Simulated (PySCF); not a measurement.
## Si₃H₇OF: geometry relaxation

The run: geometry relaxation of Si₃H₇OF. Method and program: PBE0-D3(BJ)/def2-SVP geometry optimisation, gas phase (PySCF 2.14.0).

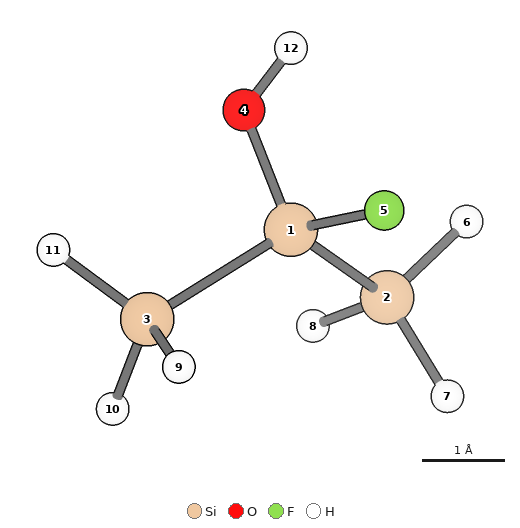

The input geometry (ball-and-stick view, seen at a tilt; atoms are numbered from 1 in the order of the input). Bond lengths as drawn: F–Si 1.62 Å, H–O 0.97 Å, H–Si 1.45 to 1.49 Å, O–Si 1.60 Å and Si–Si 2.30 to 2.35 Å.

## Input
```
{"job": {"xc": "PBE0", "basis": "def2-SVP", "d3": "d3bj", "grid": 2, "kind": "geom", "shake": 0.01}, "charge": 0, "multiplicity": 1}
Si     0.274295    -0.368820     0.325155
Si    -1.774037     0.584170     0.959211
Si     1.522336     0.370020    -1.466148
O      0.162264    -1.949729     0.071808
F      1.168793    -0.264967     1.666461
H     -2.475273    -0.140473     2.022245
H     -1.589186     1.959676     1.444618
H     -2.683032     0.646228    -0.177261
H      2.733573     1.117966    -1.011516
H      0.744812     1.291052    -2.271252
H      1.998311    -0.703351    -2.332078
H     -0.044365    -2.569358     0.785757
```

The first line tells a small driver script what to run in PySCF; the rest is the geometry in Å.

Run on 1 CPU thread, shared host.

Launch command:
```bash
OMP_NUM_THREADS=1 python <driver script> task.json out
```

## Output
```
step   0  E = -1046.88075434  max force = 0.044957
step   1  E = -1046.88961515  max force = 0.004990
step   2  E = -1046.88988786  max force = 0.002305
step   3  E = -1046.89018090  max force = 0.002253
step   4  E = -1046.89030519  max force = 0.002598
step   5  E = -1046.89040930  max force = 0.001563
step   6  E = -1046.89045208  max force = 0.000786
step   7  E = -1046.89048765  max force = 0.000790
step   8  E = -1046.89054083  max force = 0.001693
step   9  E = -1046.89065049  max force = 0.002786
step  10  E = -1046.89080132  max force = 0.003817
step  11  E = -1046.89093777  max force = 0.003378
step  12  E = -1046.89128325  max force = 0.000823
step  13  E = -1046.89141773  max force = 0.001322
step  14  E = -1046.89153109  max force = 0.001557
step  15  E = -1046.89158971  max force = 0.000847
step  16  E = -1046.89160914  max force = 0.000423
step  17  E = -1046.89161866  max force = 0.000255
optimisation converged
```

## Trajectory as extended XYZ (Å, eV, eV/Å), 18 frames, from step=0 to step=17
```
12
Properties=species:S:1:pos:R:3:forces:R:3 step=0 energy=-28487.07632
Si    0.2743   -0.3688    0.3252   -0.1896   0.8920   0.5326
Si   -1.7740    0.5842    0.9592    0.3724   0.1966  -0.1406
Si    1.5223    0.3700   -1.4662    0.5401   0.4983   0.2122
O     0.1623   -1.9497    0.0718   -0.3931  -2.3118  -0.3890
F     1.1688   -0.2650    1.6665    0.5564   0.4408   0.7840
H    -2.4753   -0.1405    2.0223   -0.0980  -0.4784   0.4448
H    -1.5892    1.9597    1.4446    0.1564   0.4810   0.1369
H    -2.6830    0.6462   -0.1773   -0.4602   0.0065  -0.6655
H     2.7336    1.1180   -1.0115   -0.0129   0.0293   0.1691
H     0.7448    1.2911   -2.2713   -0.5350   0.5962  -0.5525
H     1.9983   -0.7034   -2.3321    0.0862  -0.6484  -0.2948
H    -0.0444   -2.5694    0.7858   -0.0229   0.2979  -0.2371
12
Properties=species:S:1:pos:R:3:forces:R:3 step=1 energy=-28487.31744
Si    0.3110   -0.4306    0.3752    0.0478   0.0187   0.2566
Si   -1.7362    0.5976    0.9095    0.0382   0.0091   0.0315
Si    1.4953    0.4285   -1.4568    0.0943   0.0403  -0.0035
O     0.1386   -2.0543    0.0891    0.0818   0.0004  -0.2196
F     1.2286   -0.2596    1.7263   -0.0546   0.0267  -0.1052
H    -2.4080   -0.1817    1.9949   -0.0231  -0.0048   0.0253
H    -1.5167    1.9981    1.3824    0.0272   0.0112   0.0150
H    -2.6396    0.6451   -0.2767   -0.0246  -0.0390  -0.0712
H     2.6808    1.1922   -0.9606    0.0107  -0.0147   0.0124
H     0.6561    1.3614   -2.2613   -0.1058   0.0339  -0.0365
H     1.9443   -0.6993   -2.3220    0.0319  -0.0354  -0.0417
H    -0.1158   -2.6253    0.8170   -0.1237  -0.0463   0.1369
12
Properties=species:S:1:pos:R:3:forces:R:3 step=2 energy=-28487.32486
Si    0.3193   -0.4341    0.3840    0.0349   0.0263   0.1185
Si   -1.7280    0.5939    0.9096   -0.0022   0.0130   0.0037
Si    1.4978    0.4313   -1.4559    0.0182   0.0194  -0.0185
O     0.1363   -2.0565    0.0900    0.0590  -0.0663  -0.0495
F     1.2357   -0.2577    1.7321   -0.0144   0.0015  -0.0539
H    -2.4083   -0.1777    1.9976   -0.0082   0.0100   0.0014
H    -1.5051    1.9974    1.3754    0.0042  -0.0036   0.0005
H    -2.6226    0.6266   -0.2886    0.0071  -0.0222  -0.0068
H     2.6805    1.2019   -0.9629   -0.0025  -0.0053  -0.0020
H     0.6324    1.3570   -2.2509   -0.0281  -0.0144   0.0059
H     1.9525   -0.6918   -2.3300    0.0087   0.0100  -0.0049
H    -0.1522   -2.6181    0.8166   -0.0766   0.0316   0.0054
12
Properties=species:S:1:pos:R:3:forces:R:3 step=3 energy=-28487.33283
Si    0.3417   -0.4434    0.4038   -0.0061   0.0213  -0.0922
Si   -1.7079    0.5869    0.9083   -0.0161   0.0055  -0.0137
Si    1.4996    0.4357   -1.4505   -0.0683  -0.0195   0.0088
O     0.1376   -2.0634    0.0949    0.0328  -0.0520   0.1158
F     1.2594   -0.2613    1.7455    0.0437  -0.0336   0.0287
H    -2.4069   -0.1633    2.0007    0.0068   0.0123  -0.0120
H    -1.4860    1.9977    1.3529   -0.0204  -0.0051  -0.0148
H    -2.5815    0.5851   -0.3088    0.0184   0.0074   0.0376
H     2.6729    1.2284   -0.9717   -0.0103   0.0178  -0.0133
H     0.5825    1.3375   -2.2216    0.0465  -0.0305   0.0227
H     1.9667   -0.6712   -2.3416   -0.0089   0.0280   0.0220
H    -0.2396   -2.5965    0.8051   -0.0180   0.0482  -0.0896
12
Properties=species:S:1:pos:R:3:forces:R:3 step=4 energy=-28487.33621
Si    0.3580   -0.4500    0.4161   -0.0268  -0.0007  -0.1298
Si   -1.6937    0.5838    0.9070   -0.0069   0.0005  -0.0068
Si    1.4982    0.4374   -1.4444   -0.0635  -0.0255   0.0213
O     0.1428   -2.0689    0.1015    0.0113  -0.0064   0.1336
F     1.2794   -0.2705    1.7542    0.0481  -0.0363   0.0417
H    -2.4024   -0.1515    2.0032    0.0100   0.0057  -0.0088
H    -1.4785    2.0008    1.3337   -0.0198  -0.0016  -0.0164
H    -2.5564    0.5603   -0.3171    0.0108   0.0152   0.0315
H     2.6619    1.2513   -0.9786   -0.0123   0.0219  -0.0120
H     0.5542    1.3202   -2.2042    0.0486  -0.0182   0.0124
H     1.9757   -0.6588   -2.3423   -0.0076   0.0169   0.0221
H    -0.3008   -2.5819    0.7879    0.0080   0.0285  -0.0887
12
Properties=species:S:1:pos:R:3:forces:R:3 step=5 energy=-28487.33905
Si    0.3734   -0.4567    0.4266   -0.0336  -0.0237  -0.0804
Si   -1.6793    0.5826    0.9067    0.0041  -0.0013   0.0080
Si    1.4955    0.4379   -1.4364   -0.0179  -0.0128   0.0163
O     0.1500   -2.0745    0.1107   -0.0022   0.0416   0.0738
F     1.3012   -0.2855    1.7617    0.0256  -0.0216   0.0212
H    -2.3926   -0.1378    2.0090    0.0082  -0.0021  -0.0007
H    -1.4742    2.0070    1.3115   -0.0071   0.0019  -0.0103
H    -2.5364    0.5392   -0.3193   -0.0015   0.0109   0.0088
H     2.6438    1.2809   -0.9848   -0.0096   0.0156  -0.0036
H     0.5320    1.2979   -2.1944    0.0197  -0.0024  -0.0047
H     1.9894   -0.6501   -2.3333    0.0019  -0.0019   0.0122
H    -0.3644   -2.5686    0.7590    0.0123  -0.0041  -0.0407
12
Properties=species:S:1:pos:R:3:forces:R:3 step=6 energy=-28487.34021
Si    0.3755   -0.4584    0.4269   -0.0223  -0.0233  -0.0154
Si   -1.6756    0.5841    0.9086    0.0061   0.0011   0.0122
Si    1.4953    0.4372   -1.4336    0.0117   0.0000   0.0031
O     0.1516   -2.0754    0.1131   -0.0019   0.0404   0.0101
F     1.3071   -0.2938    1.7611    0.0052  -0.0056  -0.0004
H    -2.3846   -0.1326    2.0158    0.0043  -0.0030   0.0033
H    -1.4738    2.0112    1.3045    0.0023   0.0023  -0.0030
H    -2.5371    0.5370   -0.3135   -0.0058   0.0022  -0.0030
H     2.6323    1.2968   -0.9846   -0.0061   0.0072   0.0029
H     0.5311    1.2851   -2.2022   -0.0029  -0.0004  -0.0108
H     2.0032   -0.6514   -2.3210    0.0088  -0.0076   0.0052
H    -0.3865   -2.5676    0.7420    0.0007  -0.0134  -0.0042
12
Properties=species:S:1:pos:R:3:forces:R:3 step=7 energy=-28487.34118
Si    0.3728   -0.4588    0.4235   -0.0050  -0.0072   0.0324
Si   -1.6749    0.5869    0.9127    0.0044   0.0042   0.0093
Si    1.4975    0.4358   -1.4327    0.0239   0.0076  -0.0073
O     0.1490   -2.0745    0.1105   -0.0040   0.0168  -0.0406
F     1.3076   -0.3001    1.7571   -0.0085   0.0058  -0.0127
H    -2.3753   -0.1286    2.0259    0.0004  -0.0013   0.0048
H    -1.4718    2.0154    1.3030    0.0080   0.0012   0.0033
H    -2.5454    0.5399   -0.3027   -0.0059  -0.0052  -0.0065
H     2.6196    1.3134   -0.9807   -0.0029   0.0011   0.0068
H     0.5358    1.2683   -2.2203   -0.0152  -0.0047  -0.0115
H     2.0262   -0.6561   -2.3037    0.0130  -0.0063   0.0016
H    -0.4027   -2.5693    0.7244   -0.0081  -0.0120   0.0205
12
Properties=species:S:1:pos:R:3:forces:R:3 step=8 energy=-28487.34263
Si    0.3664   -0.4594    0.4167    0.0193   0.0231   0.0705
Si   -1.6743    0.5924    0.9212    0.0019   0.0080   0.0032
Si    1.5032    0.4326   -1.4323    0.0261   0.0124  -0.0129
O     0.1399   -2.0722    0.1006   -0.0113  -0.0239  -0.0870
F     1.3053   -0.3091    1.7491   -0.0202   0.0118  -0.0201
H    -2.3598   -0.1213    2.0448   -0.0036   0.0020   0.0046
H    -1.4646    2.0217    1.3046    0.0113  -0.0008   0.0091
H    -2.5613    0.5464   -0.2824   -0.0042  -0.0114  -0.0067
H     2.5955    1.3431   -0.9722   -0.0004  -0.0029   0.0086
H     0.5440    1.2324   -2.2558   -0.0224  -0.0120  -0.0102
H     2.0739   -0.6635   -2.2709    0.0165  -0.0017  -0.0005
H    -0.4298   -2.5709    0.6937   -0.0128  -0.0045   0.0418
12
Properties=species:S:1:pos:R:3:forces:R:3 step=9 energy=-28487.34561
Si    0.3508   -0.4615    0.4002    0.0580   0.0733   0.1063
Si   -1.6718    0.6060    0.9414   -0.0015   0.0153  -0.0080
Si    1.5177    0.4239   -1.4318    0.0183   0.0190  -0.0127
O     0.1116   -2.0668    0.0709   -0.0266  -0.0928  -0.1433
F     1.2971   -0.3319    1.7304   -0.0332   0.0110  -0.0248
H    -2.3247   -0.1025    2.0875   -0.0093   0.0071   0.0029
H    -1.4419    2.0352    1.3132    0.0127  -0.0033   0.0158
H    -2.5956    0.5642   -0.2344    0.0003  -0.0178  -0.0051
H     2.5311    1.4139   -0.9558    0.0024  -0.0050   0.0076
H     0.5651    1.1352   -2.3399   -0.0263  -0.0245  -0.0060
H     2.1928   -0.6736   -2.1874    0.0194   0.0070  -0.0011
H    -0.4938   -2.5698    0.6227   -0.0142   0.0107   0.0684
12
Properties=species:S:1:pos:R:3:forces:R:3 step=10 energy=-28487.34972
Si    0.3190   -0.4669    0.3668    0.1017   0.1214   0.1207
Si   -1.6639    0.6338    0.9807   -0.0030   0.0278  -0.0221
Si    1.5459    0.4043   -1.4300   -0.0032   0.0373   0.0011
O     0.0456   -2.0560    0.0039   -0.0454  -0.1780  -0.1963
F     1.2765   -0.3841    1.6936   -0.0434   0.0032  -0.0251
H    -2.2563   -0.0660    2.1645   -0.0164   0.0132  -0.0009
H    -1.3897    2.0595    1.3354    0.0096  -0.0057   0.0207
H    -2.6552    0.6053   -0.1395    0.0092  -0.0222  -0.0036
H     2.3799    1.5479   -0.9495    0.0092  -0.0047   0.0004
H     0.6298    0.9149   -2.4970   -0.0222  -0.0393   0.0059
H     2.4244   -0.6630   -1.9973    0.0157   0.0179   0.0000
H    -0.6174   -2.5575    0.4853   -0.0119   0.0292   0.0991
12
Properties=species:S:1:pos:R:3:forces:R:3 step=11 energy=-28487.35343
Si    0.3012   -0.4717    0.3474    0.0962   0.0941   0.0951
Si   -1.6582    0.6494    0.9978   -0.0012   0.0276  -0.0271
Si    1.5597    0.3947   -1.4287   -0.0180   0.0360   0.0063
O     0.0032   -2.0520   -0.0381   -0.0511  -0.1611  -0.1737
F     1.2604   -0.4172    1.6741   -0.0308  -0.0059  -0.0093
H    -2.2277   -0.0486    2.1940   -0.0167   0.0129  -0.0031
H    -1.3556    2.0693    1.3533    0.0028  -0.0055   0.0162
H    -2.6776    0.6351   -0.0971    0.0130  -0.0157  -0.0018
H     2.2926    1.6110   -0.9612    0.0070  -0.0034  -0.0055
H     0.6741    0.7891   -2.5682   -0.0123  -0.0339   0.0131
H     2.5368   -0.6378   -1.8898    0.0098   0.0187  -0.0009
H    -0.6707   -2.5491    0.4334    0.0013   0.0362   0.0906
12
Properties=species:S:1:pos:R:3:forces:R:3 step=12 energy=-28487.36283
Si    0.2743   -0.4871    0.3167    0.0288  -0.0207  -0.0122
Si   -1.6437    0.6770    1.0131    0.0035   0.0052  -0.0274
Si    1.5759    0.3836   -1.4255   -0.0387  -0.0097   0.0051
O    -0.0796   -2.0511   -0.1163   -0.0358  -0.0002  -0.0019
F     1.2255   -0.4852    1.6484    0.0221  -0.0423   0.0408
H    -2.2119   -0.0225    2.2093   -0.0095   0.0042  -0.0076
H    -1.2841    2.0766    1.3953   -0.0179   0.0010  -0.0058
H    -2.6834    0.7041   -0.0623    0.0157   0.0149   0.0038
H     2.1533    1.6946   -0.9971   -0.0144   0.0037  -0.0180
H     0.7408    0.5893   -2.6495    0.0134   0.0060   0.0168
H     2.6869   -0.5681   -1.7321   -0.0040   0.0101  -0.0027
H    -0.7156   -2.5392    0.4171    0.0367   0.0278   0.0092
12
Properties=species:S:1:pos:R:3:forces:R:3 step=13 energy=-28487.36649
Si    0.2824   -0.4966    0.3263    0.0088  -0.0236  -0.0334
Si   -1.6363    0.6797    1.0019    0.0034  -0.0062  -0.0121
Si    1.5664    0.3865   -1.4228   -0.0269  -0.0328   0.0013
O    -0.0836   -2.0586   -0.1130   -0.0143   0.0571   0.0680
F     1.2290   -0.5045    1.6613    0.0195  -0.0476   0.0221
H    -2.2400   -0.0172    2.1823   -0.0039   0.0002  -0.0072
H    -1.2741    2.0745    1.3986   -0.0150   0.0044  -0.0098
H    -2.6510    0.7191   -0.0963    0.0118   0.0192   0.0003
H     2.1589    1.6896   -0.9920   -0.0203   0.0102  -0.0115
H     0.7048    0.6082   -2.6250    0.0129   0.0130   0.0083
H     2.6669   -0.5644   -1.7665   -0.0030   0.0064  -0.0001
H    -0.6850   -2.5440    0.4623    0.0268  -0.0002  -0.0259
12
Properties=species:S:1:pos:R:3:forces:R:3 step=14 energy=-28487.36957
Si    0.2895   -0.5113    0.3364   -0.0007  -0.0212  -0.0171
Si   -1.6194    0.6905    0.9966    0.0024  -0.0063   0.0092
Si    1.5584    0.3822   -1.4157    0.0004  -0.0260  -0.0079
O    -0.1003   -2.0637   -0.1169   -0.0055   0.0648   0.0800
F     1.2348   -0.5518    1.6724    0.0020  -0.0222  -0.0080
H    -2.2556    0.0031    2.1652   -0.0025  -0.0019  -0.0065
H    -1.2485    2.0813    1.3986   -0.0050   0.0051  -0.0055
H    -2.6135    0.7467   -0.1190    0.0069   0.0119  -0.0092
H     2.0995    1.7139   -1.0066   -0.0106   0.0122  -0.0023
H     0.6921    0.5564   -2.6216    0.0014   0.0093  -0.0006
H     2.6939   -0.5315   -1.7448   -0.0011   0.0027   0.0005
H    -0.6924   -2.5435    0.4724    0.0124  -0.0284  -0.0327
12
Properties=species:S:1:pos:R:3:forces:R:3 step=15 energy=-28487.37117
Si    0.2968   -0.5201    0.3489   -0.0067  -0.0242   0.0031
Si   -1.6086    0.6977    0.9903    0.0014   0.0013   0.0144
Si    1.5493    0.3791   -1.4113    0.0120  -0.0044  -0.0067
O    -0.1023   -2.0684   -0.1065   -0.0012   0.0416   0.0436
F     1.2421   -0.5782    1.6842   -0.0049   0.0069  -0.0207
H    -2.2743    0.0168    2.1460   -0.0037  -0.0017  -0.0039
H    -1.2359    2.0872    1.3959    0.0031   0.0005   0.0017
H    -2.5797    0.7660   -0.1447    0.0030   0.0019  -0.0111
H     2.0681    1.7232   -1.0126   -0.0024   0.0026   0.0032
H     0.6718    0.5399   -2.6107   -0.0064  -0.0014  -0.0047
H     2.6969   -0.5160   -1.7478    0.0034   0.0003   0.0006
H    -0.6858   -2.5551    0.4852    0.0024  -0.0234  -0.0193
12
Properties=species:S:1:pos:R:3:forces:R:3 step=16 energy=-28487.37170
Si    0.2970   -0.5236    0.3534   -0.0087  -0.0218   0.0070
Si   -1.6039    0.7038    0.9892    0.0003   0.0034   0.0071
Si    1.5462    0.3753   -1.4096    0.0060   0.0051  -0.0045
O    -0.1058   -2.0697   -0.1025    0.0029   0.0178   0.0118
F     1.2433   -0.5878    1.6873   -0.0004   0.0159  -0.0121
H    -2.2837    0.0251    2.1378   -0.0048  -0.0008  -0.0028
H    -1.2261    2.0909    1.3985    0.0046  -0.0023   0.0048
H    -2.5641    0.7814   -0.1548    0.0013  -0.0007  -0.0068
H     2.0415    1.7311   -1.0199    0.0024  -0.0011   0.0030
H     0.6702    0.5152   -2.6128   -0.0045  -0.0053  -0.0038
H     2.7087   -0.5043   -1.7354    0.0035  -0.0005   0.0005
H    -0.6849   -2.5652    0.4857   -0.0026  -0.0098  -0.0044
12
Properties=species:S:1:pos:R:3:forces:R:3 step=17 energy=-28487.37196
Si    0.2963   -0.5249    0.3564   -0.0068  -0.0094   0.0035
Si   -1.6026    0.7079    0.9879   -0.0006   0.0016  -0.0009
Si    1.5443    0.3720   -1.4092   -0.0029   0.0058  -0.0012
O    -0.1062   -2.0707   -0.0973    0.0065  -0.0029  -0.0057
F     1.2437   -0.5863    1.6892    0.0036   0.0131  -0.0025
H    -2.2942    0.0293    2.1295   -0.0043  -0.0004  -0.0023
H    -1.2200    2.0919    1.4034    0.0033  -0.0028   0.0052
H    -2.5534    0.7935   -0.1637    0.0006   0.0004  -0.0014
H     2.0284    1.7335   -1.0248    0.0032  -0.0022   0.0010
H     0.6688    0.4997   -2.6145    0.0000  -0.0050  -0.0018
H     2.7142   -0.5001   -1.7287    0.0022  -0.0011   0.0011
H    -0.6809   -2.5735    0.4888   -0.0046   0.0028   0.0049
```

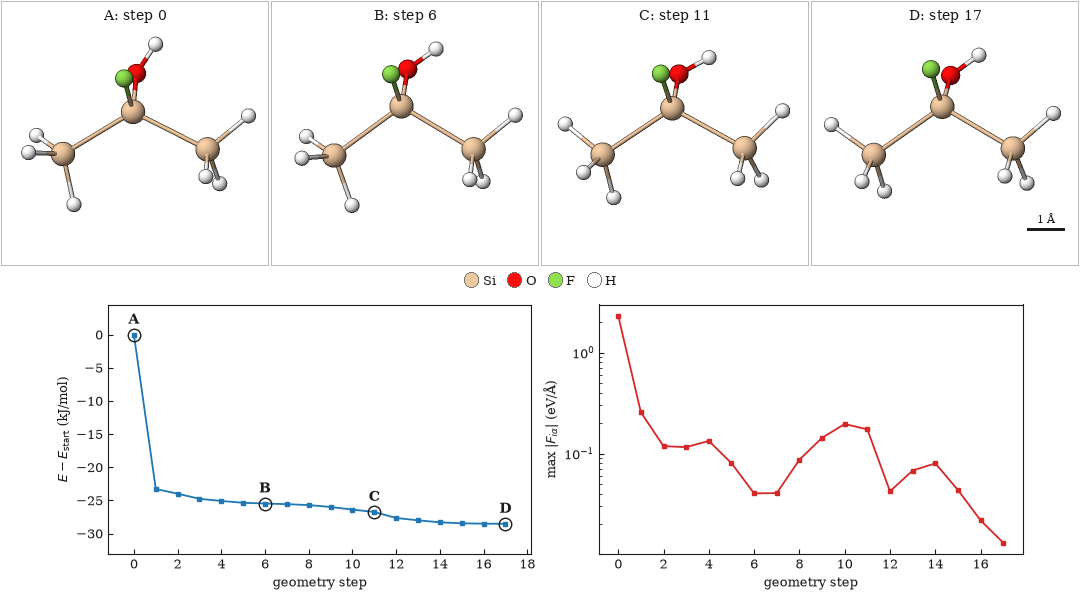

Frames of the relaxation (ball-and-stick view, seen at a tilt) above the curves, on which the letters mark them (steps are counted from 0).

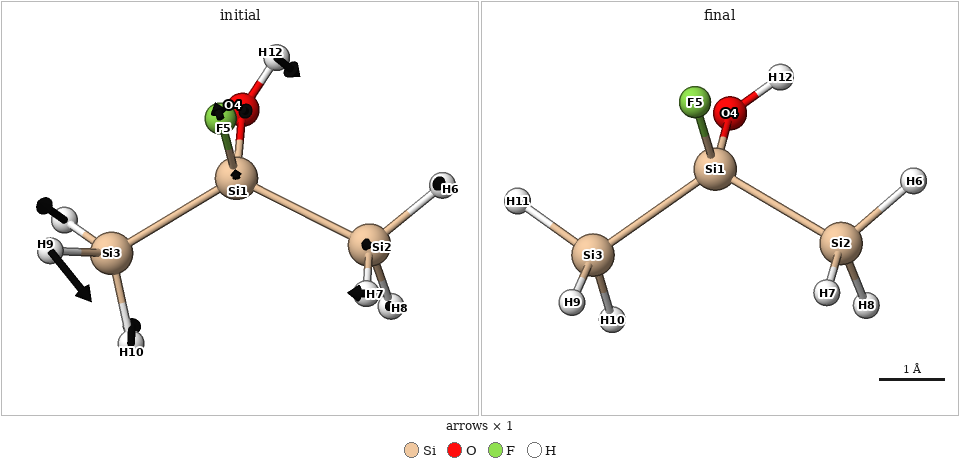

Before (left) and after (right) the relaxation, at one scale (ball-and-stick view, seen at a tilt). The black arrows give the displacements, at true length. Over 17 geometry steps the energy falls by 28.5 kJ/mol. The largest force component goes from 2.3 to 0.013 eV/Å. The largest move after the best rigid fit is that of H9, 1.04 Å. Largest moves by element: H 1.04 Å, F 0.30 Å, O 0.29 Å, Si 0.18 Å. Among the contacts that change: Si1–O4 1.605 → 1.661 Å, Si3–H10 1.449 → 1.495 Å, Si2–H8 1.457 → 1.496 Å, Si1–Si3 2.305 → 2.341 Å. Among the angles that change: Si2–Si1–Si3 123.5° → 115.6°, O4–Si1–F5 103.5° → 109.1°, Si1–Si2–H6 114.4° → 109.9°. (Atoms are counted from 1 in the order of the input.)

## Results in brief

| quantity | value |
| --- | --- |
| outcome | converged |
| total energy | −1046.891619 hartree |
| dipole moment | 1.38 D |
| point group | C1 |
| wall time | 1.8 min |
| peak memory | 0.61 GiB |

Hardware: one thread of Arm Neoverse V2. The machine was shared with other jobs.
